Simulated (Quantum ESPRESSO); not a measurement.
# Bands of PbI₂ along high-symmetry lines

A single layer of PbI₂ with a hexagonal cell, 3.7 Å from its lowest to its highest nuclei; a = 4.670 Å in the plane. The plot shows bands calculated in Quantum ESPRESSO with the PBE functional (a plane-wave cutoff of 844 eV). Dots are the computed points. Zero is the top of the valence band.

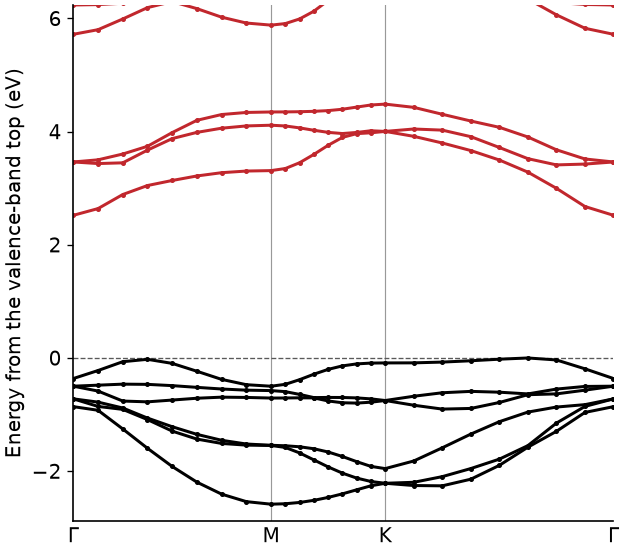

**Where on the path is the highest filled state?** Between Γ and K (about 37 % of the way from Γ).

**Where does the lowest empty state lie?** At Γ.

**Is the gap on this path direct, and how large is it?** Indirect, 2.52 eV; the smallest vertical gap is 2.86 eV.

PBE as a rule gives too small a gap, so the measured one is probably larger. Spin–orbit coupling is left out.

Measured cost of this study's runs, whether or not they are used above (Quantum ESPRESSO's pw.x, PBE, PbI2, 3 atoms, cutoff 62 Ry), all on 16 MPI ranks of AMD EPYC 7R43 (Zen 3), shared host:

| run | k-mesh | wall time |
| --- | --- | --- |
| SCF | 9×9×1 | 12 s |
| bands at fixed density | – | 7.3 s |

Each time is that of one step. Some steps read the files of earlier runs, which need not all be listed here.

[This study's Quantum ESPRESSO runs used version 7.5.]
